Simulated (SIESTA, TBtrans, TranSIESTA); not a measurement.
# Transport through 7 atomic layers of AlP(001), P-terminated, between Al(100) leads (relaxed at zero bias, lead layers held), part 2 of 4

A study of how the conductance of 7 atomic layers of AlP(001), P-terminated, between Al(100) leads (relaxed at zero bias, lead layers held) changes with the level of theory. The current runs along the third cell vector; the first and last atoms are layers of the leads.

SIESTA 5.4.2, TranSIESTA 5.4.2 and TBtrans 5.4.2; PBE, numerical atomic orbitals (DZP), PseudoDojo norm-conserving files converted to PSML; other levels are named step by step (the session's first sound run).

So far. Step 2 (Relaxing the channel): The path lists 10 of the run's 11 geometries; the energy of the last one is missing from the table. From the first geometry to the last the energy changes by -1.69 eV. Step 3 (One principal layer of the lead): SIESTA lists orbital radii in bohr. The longest on the lead's atoms, 7.97 bohr, is 4.22 Å, so two such orbitals overlap up to 8.43 Å; the nearest atoms of layers two apart are 10.30 Å apart.

## 4. Self-consistent junction, 0 V

This step: PBE, numerical atomic orbitals (DZP), PseudoDojo norm-conserving files converted to PSML; open system by non-equilibrium Green functions (TranSIESTA 5.4.2).

System of this step: 7 atomic layers of AlP(001), P-terminated, between Al(100) leads as built, then relaxed. The cell holds 33 atoms: 29 Al and 4 P. Cell: a = 4.040 Å, b = 4.040 Å, c = 34.671 Å, α = 90.0°, β = 90.0°, γ = 90.0°. Regions: left electrode layer, 8 atoms (8 Al); scattering region, 17 atoms (13 Al and 4 P); right electrode layer, 8 atoms (8 Al). The structure's axis is c.

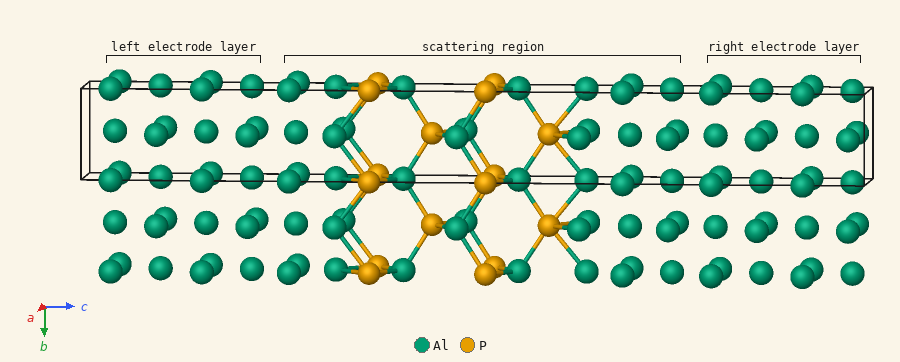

The cell of this step (aluminium teal, phosphorus orange). 1×2×1 cells are drawn. Some periodic images of atoms are drawn too.

The scattering region is made self-consistent with the leads attached; the density comes from a contour in the complex plane, and the charge is free to flow in or out.

File DEV.fdf:

```
SystemLabel DEV
NumberOfAtoms 33
NumberOfSpecies 2
%block ChemicalSpeciesLabel
  1 13 Al
  2 15 P
%endblock ChemicalSpeciesLabel
LatticeConstant 1.0 Ang
%block LatticeVectors
  4.040000 0.000000 0.000000
  0.000000 4.040000 0.000000
  0.000000 0.000000 34.671035
%endblock LatticeVectors
AtomicCoordinatesFormat Ang
%block AtomicCoordinatesAndAtomicSpecies
  0.000000 0.000000 1.010000 1
  2.020000 2.020000 1.010000 1
  2.020000 0.000000 3.030000 1
  0.000000 2.020000 3.030000 1
  0.000000 0.000000 5.050000 1
  2.020000 2.020000 5.050000 1
  2.020000 0.000000 7.070000 1
  0.000000 2.020000 7.070000 1
  -0.000000 0.000000 8.904212 1
  2.020000 2.020000 9.023404 1
  2.020000 0.000000 10.791429 1
  0.000000 2.020000 10.919798 1
  -0.000000 -0.000000 12.450512 2
  2.020000 -0.000000 13.778371 1
  2.020000 2.020000 15.048210 2
  0.000000 2.020000 16.326352 1
  0.000000 0.000000 17.607009 2
  2.020000 0.000000 18.882782 1
  2.020000 2.020000 20.221325 2
  2.020000 0.000000 21.886846 1
  -0.000000 2.020000 21.753527 1
  0.000000 0.000000 23.672955 1
  2.020000 2.020000 23.805596 1
  2.020000 -0.000000 25.671934 1
  0.000000 2.020000 25.685631 1
  0.000000 0.000000 27.601035 1
  2.020000 2.020000 27.601035 1
  2.020000 0.000000 29.621035 1
  0.000000 2.020000 29.621035 1
  0.000000 0.000000 31.641035 1
  2.020000 2.020000 31.641035 1
  2.020000 0.000000 33.661035 1
  0.000000 2.020000 33.661035 1
%endblock AtomicCoordinatesAndAtomicSpecies
XC.Functional GGA
XC.Authors PBE
PAO.BasisSize DZP
PAO.EnergyShift 0.01 Ry
PAO.SplitNorm 0.15
Mesh.Cutoff 250 Ry
ElectronicTemperature 300 K
Spin non-polarized
MaxSCFIterations 200
SCF.MustConverge true
SCF.DM.Tolerance 0.002
SCF.H.Tolerance 0.03 eV
TS.SCF.DM.Tolerance 0.0001
TS.SCF.H.Tolerance 2.205e-04 Ry
SCF.Mixer.Method Pulay
SCF.Mixer.Weight 0.05
SCF.Mixer.History 10
WriteMullikenPop 1
%block kgrid.MonkhorstPack
  6 0 0 0.0
  0 6 0 0.0
  0 0 2 0.0
%endblock kgrid.MonkhorstPack
%block TS.Elecs
  Left
  Right
%endblock TS.Elecs
%block TS.Elec.Left
  HS ELEC.TSHS
  DM-init bulk
  chemical-potential Left
  semi-inf-direction -A3
  electrode-position 1
  bulk true
  Eta 0.0001 eV
  Out-of-core true
  tbt.Out-of-core false
%endblock TS.Elec.Left
%block TS.Elec.Right
  HS ELEC.TSHS
  DM-init bulk
  chemical-potential Right
  semi-inf-direction +A3
  electrode-position end -1
  bulk true
  Eta 0.0001 eV
  Out-of-core true
  tbt.Out-of-core false
%endblock TS.Elec.Right
%block TS.ChemPots
  Left
  Right
%endblock TS.ChemPots
%block TS.ChemPot.Left
  mu V/2
  contour.eq
    begin
      C-Left
      T-Left
    end
%endblock TS.ChemPot.Left
%block TS.Contour.C-Left
  part circle
  from -30.0 eV + V/2 to -10 kT + V/2
  points 25
  method g-legendre
%endblock TS.Contour.C-Left
%block TS.Contour.T-Left
  part tail
  from prev to inf
  points 10
  method g-fermi
%endblock TS.Contour.T-Left
%block TS.ChemPot.Right
  mu -V/2
  contour.eq
    begin
      C-Right
      T-Right
    end
%endblock TS.ChemPot.Right
%block TS.Contour.C-Right
  part circle
  from -30.0 eV - V/2 to -10 kT - V/2
  points 25
  method g-legendre
%endblock TS.Contour.C-Right
%block TS.Contour.T-Right
  part tail
  from prev to inf
  points 10
  method g-fermi
%endblock TS.Contour.T-Right
TS.Elecs.Neglect.Principal true
TS.Contours.Eq.Pole 2.5 eV
%block TS.Contours.nEq
  neq
%endblock TS.Contours.nEq
%block TS.Contour.nEq.neq
  part line
  from -|V|/2 - 5 kT to |V|/2 + 5 kT
  delta 0.02 eV
  method mid-rule
%endblock TS.Contour.nEq.neq
Diag.ParallelOverK true
SaveElectrostaticPotential true
DM.UseSaveDM true
SolutionMethod transiesta
TS.Voltage 0 eV
TS.SCF.dQ.Converge false
TS.Contours.nEq.Eta 0.005 eV
```

Command:

```
$ OMP_NUM_THREADS=1 mpirun -n 4 siesta DEV.fdf > dzp.scf0.out
```

The log of the run:

```text
[set-up: chosen lines alone; mixer, timer, moment and ruler lines and repeats of a warning are left out throughout]
                           *  WELCOME TO SIESTA  *
reinit: Reading from file DEV.fdf
reinit: System Label: DEV
# WARNING: This information might be incomplete!
siesta: System type = bulk
initatomlists: Number of atoms, orbitals, and projectors:     33   429   594
redata: Spin configuration                          = none
redata: Mesh Cutoff                                 =   250.0000 Ry
redata: Max. number of SCF Iter                     =      200
Total number of electrons:   107.000000
siesta: k-grid: Number of k-points = 46
Electrode: Left has very few k-points in the semi-infinite direction, at least 20 is recommended.
ts: Voltage                                         =    0.0000 Volts
ts: Electronic temperature                          =  300.000000 K
ts: Solution method                                 =    BTD
ts:           >> Electrodes <<
ts: >> Left
ts:   Semi-infinite direction for electrode         = negative wrt. E3
ts:   Chemical shift                                =    0.000000 eV
ts:   Electronic temperature                        =  300.000000 K
ts:   Bulk H, S in electrode region                 =    T
ts: >> Right
ts:   Semi-infinite direction for electrode         = positive wrt. E3
ts:   Chemical shift                                =    0.000000 eV
ts:   Electronic temperature                        =  300.000000 K
ts:   Bulk H, S in electrode region                 =    T
ts:            >> Residual contour <<
ts:    Number of poles                              =   16
ts:          >> Equilibrium contour <<
 Left principal cell is perfect!
 Right principal cell is perfect!
Attempting to read DM, EDM from TSDE file... Failed...
Attempting to read DM from file... Failed...
transiesta: Initialization run using siesta
InitMesh: MESH = 40 x 40 x 360 = 576000
InitMesh: Mesh cutoff (required, used) =   250.000   270.931 Ry
[...]
iscf     Eharris(eV)        E_KS(eV)     FreeEng(eV)     dDmax    Ef(eV) dHmax(eV)
   scf:    1    -2448.251332    -2564.347855    -2564.375664  1.800761 -4.503891 47.603182
   scf:    2    -1905.887453    -2389.764655    -2389.796360  0.122251 -5.440702163.808146
   scf:    3    -2588.671461    -2581.359882    -2581.384105  0.087356 -4.622285  2.872971
   scf:    4    -2581.121854    -2581.445046    -2581.469422  0.006108 -4.624771  4.636390
   scf:    5    -2581.567643    -2581.598773    -2581.623228  0.001508 -4.631188  3.348171
   scf:    6    -2581.861405    -2581.749223    -2581.773625  0.006685 -4.671827  1.842520
   scf:    7    -2581.852559    -2581.805367    -2581.829744  0.004092 -4.689033  0.823923
   scf:    8    -2581.947252    -2581.893518    -2581.917988  0.013735 -4.731606  0.958989
   scf:    9    -2581.693986    -2581.850580    -2581.875181  0.006888 -4.741466  3.456700
   scf:   10    -2581.952103    -2581.929953    -2581.954522  0.009284 -4.801366  0.467397
   scf:   11    -2581.917121    -2581.927989    -2581.952569  0.002543 -4.823216  0.728622
   scf:   12    -2581.928387    -2581.928220    -2581.952828  0.001796 -4.836293  0.790673
[... 80 further cycles ...]
ts-scf:   78    -3100.441492    -3100.003004    -3100.003004  0.009125 -4.872172  0.316105
ts-q:         D        E1        C1        E2        C2         dQ
ts-q:    57.229    21.608     1.985    21.608     2.171 -0.771E-02
ts-scf:   79    -3099.919342    -3099.962132    -3099.962132  0.002767 -4.872172  0.217938
ts-q:    57.227    21.608     1.982    21.608     2.170 -0.125E-01
ts-scf:   80    -3099.857052    -3099.910791    -3099.910791  0.001321 -4.872172  0.073621
ts-q:    57.228    21.608     1.981    21.608     2.169 -0.140E-01
ts-scf:   81    -3099.876487    -3099.893962    -3099.893962  0.000488 -4.872172  0.055461
ts-q:    57.228    21.608     1.978    21.608     2.169 -0.184E-01
ts-scf:   82    -3099.801917    -3099.849069    -3099.849069  0.001135 -4.872172  0.085949
ts-q:    57.229    21.608     1.979    21.608     2.170 -0.149E-01
ts-scf:   83    -3099.927297    -3099.887501    -3099.887501  0.001041 -4.872172  0.010471
ts-q:    57.229    21.608     1.978    21.608     2.169 -0.156E-01
ts-scf:   84    -3099.874292    -3099.881037    -3099.881037  0.000305 -4.872172  0.007038
ts-q:    57.229    21.608     1.978    21.608     2.169 -0.154E-01
ts-scf:   85    -3099.885397    -3099.883179    -3099.883179  0.000507 -4.872172  0.006930
ts-q:    57.229    21.608     1.978    21.608     2.170 -0.154E-01
ts-scf:   86    -3099.881974    -3099.882577    -3099.882577  0.000803 -4.872172  0.006691
ts-q:    57.231    21.608     1.977    21.608     2.169 -0.156E-01
ts-scf:   87    -3099.878559    -3099.880602    -3099.880602  0.000704 -4.872172  0.005373
ts-q:    57.231    21.608     1.977    21.608     2.169 -0.155E-01
ts-scf:   88    -3099.882315    -3099.881437    -3099.881437  0.000101 -4.872172  0.001389
ts-q:    57.231    21.608     1.977    21.608     2.169 -0.154E-01
ts-scf:   89    -3099.882400    -3099.881905    -3099.881905  0.000087 -4.872172  0.001288
SCF Convergence by DM+H criterion
max |DM_out - DM_in|         :     0.0000872106
max |H_out - H_in|      (eV) :     0.0012879635
     Q(TS) - Q(dev)          :    -0.0153938772
SCF cycle converged after 89 iterations
[...]
siesta: E_KS(eV) =            -2584.4677
[...]
Max    0.855527    constrained
[...]
Max    0.855527    constrained
[...]
transiesta: Charge distribution, target =    107.00000
Total charge                  [Q]  :    106.98461
Device                        [D]  :     57.23088
Left                          [E1] :    21.60762
Left                 / device [C1] :     1.97694
Right                         [E2] :    21.60762
Right                / device [C2] :     2.16916
Other                         [O]  :      2.39238
Excess charge                [dQ]  : -1.53939E-02
[...]
siesta: Final energy (eV):
siesta:  Band Struct. =   -1052.218479
siesta:       Kinetic =     948.799877
siesta:       Hartree =     105.326068
siesta:         Edftu =       0.000000
siesta:       Eso     =       0.000000
siesta:    Ext. field =       0.000000
siesta:         Exch. =    -932.932443
siesta:         Corr. =    -148.455125
siesta:     Bulk bias =       0.000000
siesta:   Exch.-corr. =   -1081.387568
siesta:  Ion-electron =   -1108.856696
siesta:       Ion-ion =   -1448.349416
siesta:       Ekinion =       0.000000
siesta: D3 dispersion =       0.000000
siesta:         Total =   -2584.467735
ts:         E-dN  =       0.000000
ts:     Band Stru =    -628.813702
ts:       Kinetic =     593.818832
ts:      Ion-elec =   -1269.289822
ts:         Total =   -3099.881905
siesta:         Fermi =      -4.872172
[...]
WARNING: BASIS_ENTHALPY and BASIS_HARRIS_ENTHALPY files are deprecated. They will be removed in future releases.
[...]
Job completed
Job completed
```

Elapsed: 12 min, on 4 MPI ranks of Arm Neoverse V2, shared host; peak memory 1.7 GiB.

This step gave:

| Property | Result |
| --- | --- |
| orbitals | 429 |
| excess charge of the open region | -0.0154 e |

The open region is not held to a fixed charge; it ends 0.015 electron under neutrality, which is small.

## 5. Transmission at zero bias

This step: PBE, numerical atomic orbitals (DZP), PseudoDojo norm-conserving files converted to PSML; open system by non-equilibrium Green functions (TBtrans 5.4.2).

With the Hamiltonian fixed, the transmission follows on an energy grid along the real axis; no further self-consistency is needed.

File TBT.fdf:

```
TS.Voltage 0 eV
%block TBT.k
  12 0 0 0.0
  0 12 0 0.0
  0 0 1 0.0
%endblock TBT.k
%block TBT.Contour.line
  from -0.62 eV to 0.62 eV
  delta 0.04 eV
  method mid-rule
%endblock TBT.Contour.line
TBT.T.Bulk true
TBT.DOS.Gf true
TBT.T.Eig 0
TBT.Elecs.Eta 0.0001 eV
%include DEV.fdf
```

Command:

```
$ OMP_NUM_THREADS=1 mpirun -n 4 tbtrans TBT.fdf > dzp.tbt0.out
```

The log of the run:

```text
[set-up: chosen lines alone; mixer, timer, moment and ruler lines and repeats of a warning are left out throughout]
                           *  WELCOME TO TBtrans  *
reinit: Reading from file TBT.fdf
reinit: System Label: DEV
tbt: Number of transport k-points = 74
tbt: Electronic temperature (reference)             =  300.0000 K
tbt: No applied bias
tbt:           >> Electrodes <<
tbt: >> Left
tbt:   Chemical shift                               =    0.000000 eV
tbt:   Electronic temperature                       =  300.000000 K
tbt:   Electrode self-energy imaginary Eta          =  0.1000E-03 eV
tbt: >> Right
tbt:   Chemical shift                               =    0.000000 eV
tbt:   Electronic temperature                       =  300.000000 K
tbt:   Electrode self-energy imaginary Eta          =  0.1000E-03 eV
ts:              >> TBtrans contour <<
 Left principal cell is perfect!
 Right principal cell is perfect!
Region (17): [A]-device
  [ 9 -- 25 ]
  [ 1 -- 8 ]
  [ 9 -- 14 ]
  [ 26 -- 33 ]
  [ 19 -- 25 ]
Region (3): [TRI] device region
tbt: [memory] sum of electrode and sparse: 23.436 MB
tbt: Estimated file size of DEV.TBT.nc: 3.788 MB
[...]
Currents (ensure entire Fermi function window):
Left -> Right, V [V] / I [A]:  0.00000     V /  0.00000     A
Left -> Right, V [V] / P [W]:  0.00000     V /  0.00000     W
```

Run time: 71 s. Hardware: 4 MPI ranks; peak memory 0.26 GiB.

Numbers from this step:

```yaml
transmission_at_the_fermi_level: 0.07090
open_channels_of_the_lead: 3.173
conductance: 0.07219 G₀
conductance_per_area: 3.43e13 S/m²
```

One spin. Transmission against energy, zero at the Fermi level:

| energy (eV) | transmission |
| --- | --- |
| -0.600 | 0.0433 |
| -0.520 | 0.0424 |
| -0.440 | 0.0440 |
| -0.400 | 0.0460 |
| -0.320 | 0.0526 |
| -0.240 | 0.0624 |
| -0.200 | 0.0889 |
| -0.160 | 0.0773 |
| -0.120 | 0.0696 |
| -0.040 | 0.0706 |
| 0.000 | 0.0709 |
| 0.040 | 0.0736 |
| 0.120 | 0.0776 |
| 0.160 | 0.0893 |
| 0.240 | 0.101 |
| 0.320 | 0.138 |
| 0.400 | 0.164 |
| 0.440 | 0.177 |
| 0.520 | 0.246 |
| 0.600 | 0.272 |

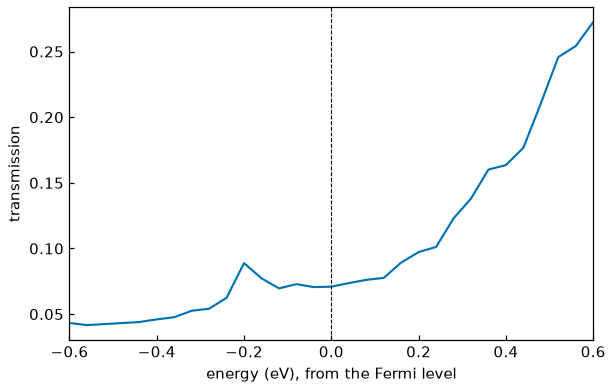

Transmission, plotted against energy.

At the mean Fermi level; k in fractions of b1, b2. Transmission by k, the first 40 of 74 rows:

| k1 | k2 | weight | t |
| --- | --- | --- | --- |
| -0.4167 | 0 | 0.01389 | 0.01038 |
| -0.3333 | 0 | 0.01389 | 0.06992 |
| -0.25 | 0 | 0.01389 | 0.06533 |
| -0.1667 | 0 | 0.01389 | 0.08598 |
| -0.08333 | 0 | 0.01389 | 0.2217 |
| 0 | 0 | 0.006944 | 0.3074 |
| 0.5 | 0 | 0.006944 | 1.60e-4 |
| -0.4167 | 0.08333 | 0.01389 | 0.0234 |
| -0.3333 | 0.08333 | 0.01389 | 0.05858 |
| -0.25 | 0.08333 | 0.01389 | 0.004738 |
| -0.1667 | 0.08333 | 0.01389 | 0.01164 |
| -0.08333 | 0.08333 | 0.01389 | 0.111 |
| 0 | 0.08333 | 0.01389 | 0.2202 |
| 0.08333 | 0.08333 | 0.01389 | 0.111 |
| 0.1667 | 0.08333 | 0.01389 | 0.01164 |
| 0.25 | 0.08333 | 0.01389 | 0.004738 |
| 0.3333 | 0.08333 | 0.01389 | 0.05858 |
| 0.4167 | 0.08333 | 0.01389 | 0.0234 |
| 0.5 | 0.08333 | 0.01389 | 0.02348 |
| -0.4167 | 0.1667 | 0.01389 | 0.04021 |
| -0.3333 | 0.1667 | 0.01389 | 0.02703 |
| -0.25 | 0.1667 | 0.01389 | 0.04153 |
| -0.1667 | 0.1667 | 0.01389 | 0.02006 |
| -0.08333 | 0.1667 | 0.01389 | 0.01149 |
| 0 | 0.1667 | 0.01389 | 0.0955 |
| 0.08333 | 0.1667 | 0.01389 | 0.01149 |
| 0.1667 | 0.1667 | 0.01389 | 0.02006 |
| 0.25 | 0.1667 | 0.01389 | 0.04153 |
| 0.3333 | 0.1667 | 0.01389 | 0.02703 |
| 0.4167 | 0.1667 | 0.01389 | 0.04021 |
| 0.5 | 0.1667 | 0.01389 | 0.02619 |
| -0.4167 | 0.25 | 0.01389 | 0.05917 |
| -0.3333 | 0.25 | 0.01389 | 0.08235 |
| -0.25 | 0.25 | 0.01389 | 0.04808 |
| -0.1667 | 0.25 | 0.01389 | 0.04644 |
| -0.08333 | 0.25 | 0.01389 | 0.004429 |
| 0 | 0.25 | 0.01389 | 0.07708 |
| 0.08333 | 0.25 | 0.01389 | 0.004429 |
| 0.1667 | 0.25 | 0.01389 | 0.04644 |
| 0.25 | 0.25 | 0.01389 | 0.04808 |

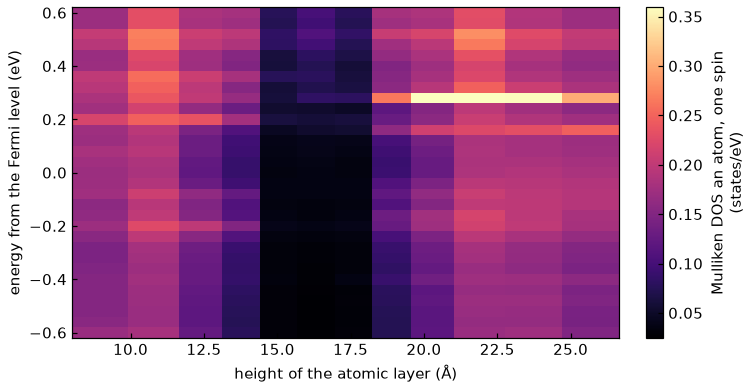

Mulliken DOS an atom, one spin over height of the atomic layer and energy from the Fermi level.

One spin. Open channels of the lead against energy, zero at the Fermi level:

| energy (eV) | open channels of the lead |
| --- | --- |
| -0.600 | 3.06 |
| -0.520 | 3.01 |
| -0.440 | 3.01 |
| -0.400 | 3.06 |
| -0.320 | 3.14 |
| -0.240 | 3.20 |
| -0.160 | 3.26 |
| -0.120 | 3.26 |
| -0.040 | 3.31 |
| 0.000 | 3.17 |
| 0.040 | 3.23 |
| 0.120 | 3.17 |
| 0.160 | 3.13 |
| 0.240 | 3.13 |
| 0.320 | 3.35 |
| 0.400 | 3.35 |
| 0.440 | 3.30 |
| 0.520 | 3.55 |
| 0.600 | 3.66 |

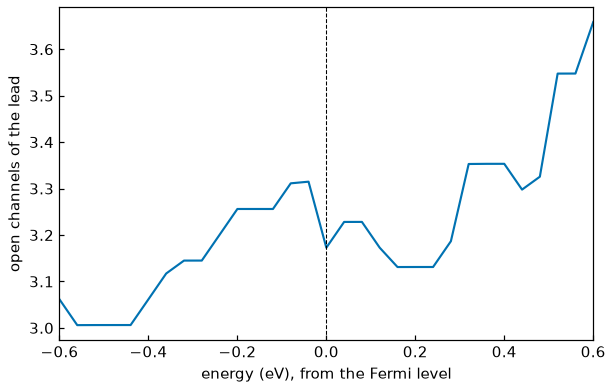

Open channels of the lead against energy.

One spin; device region. The density of states, device by energy, zero at the Fermi level; read off at these points:

| energy (eV) | density of states, device (states/eV) |
| --- | --- |
| -0.600 | 2.16 |
| -0.480 | 2.11 |
| -0.320 | 2.15 |
| -0.200 | 2.74 |
| -0.080 | 2.64 |
| 0.000 | 2.35 |
| 0.080 | 2.39 |
| 0.200 | 2.95 |
| 0.280 | 4.14 |
| 0.320 | 3.06 |
| 0.480 | 3.29 |
| 0.520 | 3.47 |
| 0.600 | 2.97 |

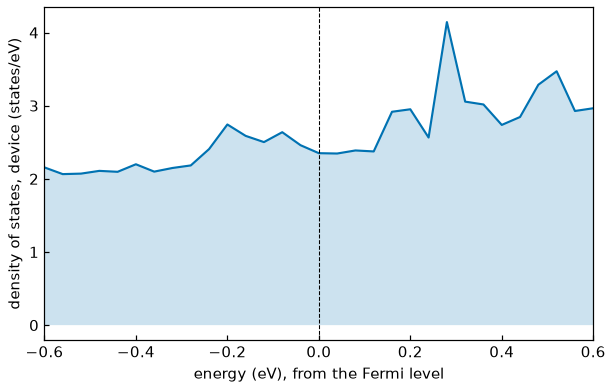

Density of states, device against energy.

The conductance is 0.0722 G0. By hand: With G0 = 2e²/h = 77.48 µS, G = 0.0722 × 77.48 µS = 5.59 µS, a resistance of 179 kΩ a cell. Per area that is a resistance of 0.0292 Ω µm².

## 6. Self-consistent junction, 0 V, case periodic cell

This step: PBE, numerical atomic orbitals (DZP), PseudoDojo norm-conserving files converted to PSML; periodic run of the junction (SIESTA 5.4.2).

Changed here: periodic cell. A periodic run needs no contour and no self-energies in its cycle; at zero bias it agrees with the open one where the leads screen well.

Changes to DEV.fdf since step 4:

```diff
@@ -59,6 +59,4 @@
 SCF.MustConverge true
-SCF.DM.Tolerance 0.002
-SCF.H.Tolerance 0.03 eV
-TS.SCF.DM.Tolerance 0.0001
-TS.SCF.H.Tolerance 2.205e-04 Ry
+SCF.DM.Tolerance 0.0001
+SCF.H.Tolerance 0.001 eV
 SCF.Mixer.Method Pulay
@@ -156,5 +154,3 @@
 DM.UseSaveDM true
-SolutionMethod transiesta
-TS.Voltage 0 eV
-TS.SCF.dQ.Converge false
-TS.Contours.nEq.Eta 0.005 eV
+SolutionMethod diagon
+TS.HS.Save true
```

Command:

```
$ OMP_NUM_THREADS=1 mpirun -n 4 siesta DEV.fdf > periodic.scf0.out
```

The log of the run:

```text
[...]
initatomlists: Number of atoms, orbitals, and projectors:     33   429   594
siesta: k-grid: Number of k-points = 46
Attempting to read DM from file... Failed...
InitMesh: MESH = 40 x 40 x 360 = 576000
[...]
iscf     Eharris(eV)        E_KS(eV)     FreeEng(eV)     dDmax    Ef(eV) dHmax(eV)
[...]
scf:   17    -2581.933556    -2581.933532    -2581.958229  0.000434 -4.402152  0.003894
   scf:   18    -2581.933561    -2581.933547    -2581.958252  0.000523 -4.402461  0.001759
   scf:   19    -2581.933553    -2581.933551    -2581.958261  0.000336 -4.402695  0.000650
   scf:   20    -2581.933551    -2581.933551    -2581.958261  0.000056 -4.402727  0.000755
[...]
SCF Convergence by DM+H criterion
max |DM_out - DM_in|         :     0.0000557684
max |H_out - H_in|      (eV) :     0.0007546787
SCF cycle converged after 20 iterations
siesta:         Total =   -2581.933551
siesta:         Fermi =      -4.402727
Job completed
```

It took 2.3 min on 4 MPI ranks; peak memory 1.7 GiB.

Counted from each run's Fermi level, the end layer's on-site energies lie 0.072 eV from those of the bulk electrode, a step that scatters a little.

(Continued in part 3 of 4.)

[Logs are printed without paths, hosts, clocks, repeated set-up lines and the standing remarks that a program may print on its own settings, such as how far it seeks lower states.]

[Hosts, paths, dates, database ids (printed as entryN), source tags and the programs' standing remarks are cut or masked in the printed files.]

[The hand estimate by Mott's formula is printed only where it lies within 25 % of the full integral.]
